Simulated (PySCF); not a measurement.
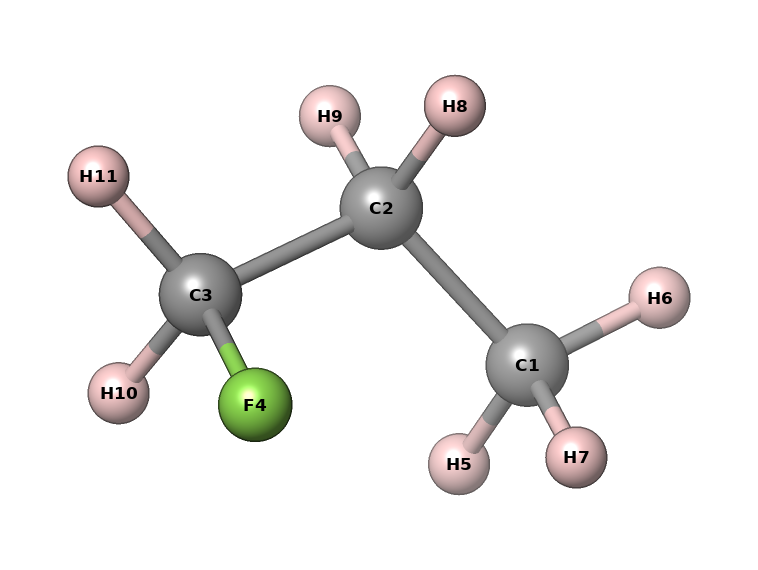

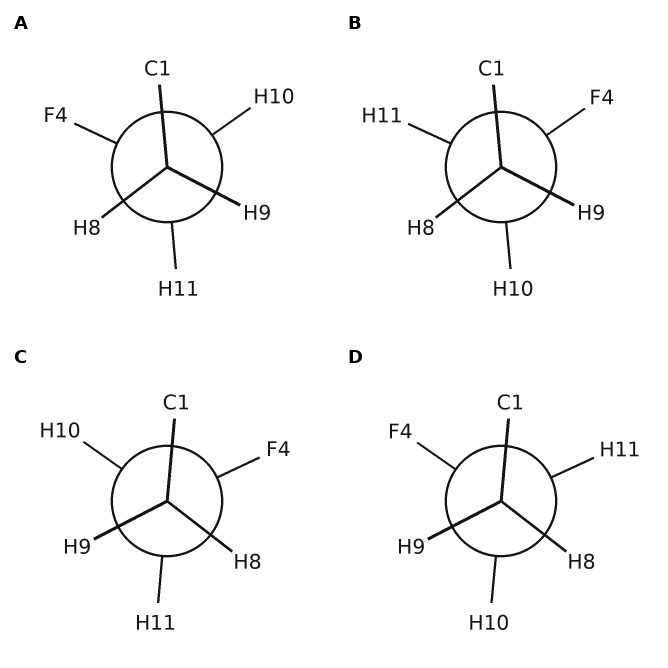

Depth is shown by fading: the farther an atom, the more it takes the colour of the background. Bonds that would overlap in a projection are set slightly apart. The geometry was computed by an optimisation with PBE0-D3(BJ)/def2-SVP. No frequency run is at hand to confirm it as a minimum.

Q: Which Newman projection shows the view along C2–C3, with C2 in front?

A: C. The torsion angle C1–C2–C3–F4 is 60°, synclinal (gauche).

The PBE0-D3(BJ)/def2-SVP geometry optimisation behind this (11 atoms in its input) took 21 s of wall time on one thread (processor not recorded).
